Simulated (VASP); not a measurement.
```
Gd Se
1.0
     2.88550   -2.88550    0.00000
     0.00000    2.88550   -2.88550
    11.54200   11.54200   11.54200
Gd Se
6 6
Direct
  0.33333 0.66667 0.16667
  0.00000 0.00000 0.50000
  0.66667 0.33333 0.83333
  0.00000 0.00000 0.00000
  0.66667 0.33333 0.33333
  0.33333 0.66667 0.66667
  0.00000 0.00000 0.25000
  0.66667 0.33333 0.58333
  0.33333 0.66667 0.91667
  0.66667 0.33333 0.08333
  0.33333 0.66667 0.41667
  0.00000 0.00000 0.75000
```

Space group Fm-3m; a generated structure, not necessarily the stable one; built by placing these elements on a known structure type; spin-polarised.

The calculation used VASP Kohn-Sham DFT of a periodic cell, PBEsol, DFT+U, VASP PAW PBE potentials, recommended (VASP).

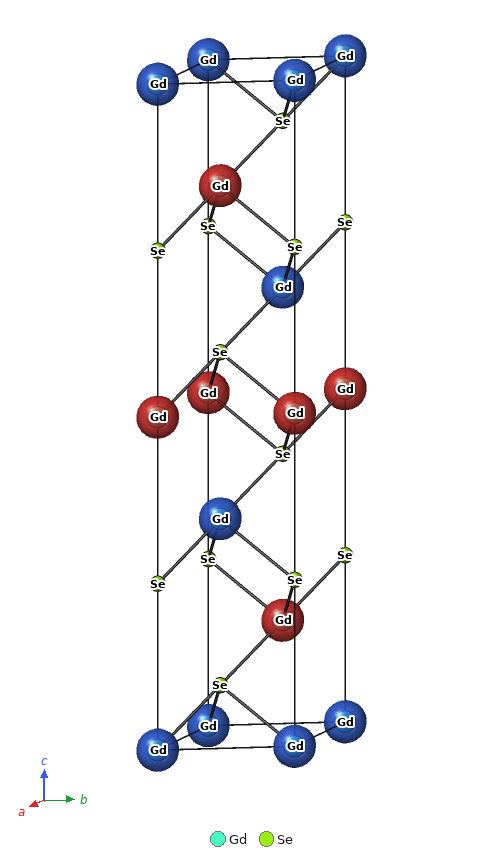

GdSe. Isosurfaces of the spin density (up minus down) at +2 (red) and −2 e/Å³ (blue), seen slightly off an axis. Sticks mark near contacts.

The density is the valence pseudo-density of a PAW calculation; it isn't the true density close to the nuclei.

### Which atoms carry the moments, and with what signs?

The spin density sits on Gd: +7.0 μB (×3) and −7.0 μB (×3) in one cell of 12 atoms: antiferromagnetic in this solution, which needn't be the ground state, with some nearest magnetic neighbours parallel and some opposed. The cell of the calculation (4 atoms) carries 0.0 μB of net spin moment.

The PBEsol+U single point behind this (4 atoms in its input) needed 27 min on one MPI rank of Intel Xeon Platinum 8488C (Sapphire Rapids). Command: `mpirun -np 1 vasp_std > vasp.out`. The host was shared with other jobs, which can slow a run.
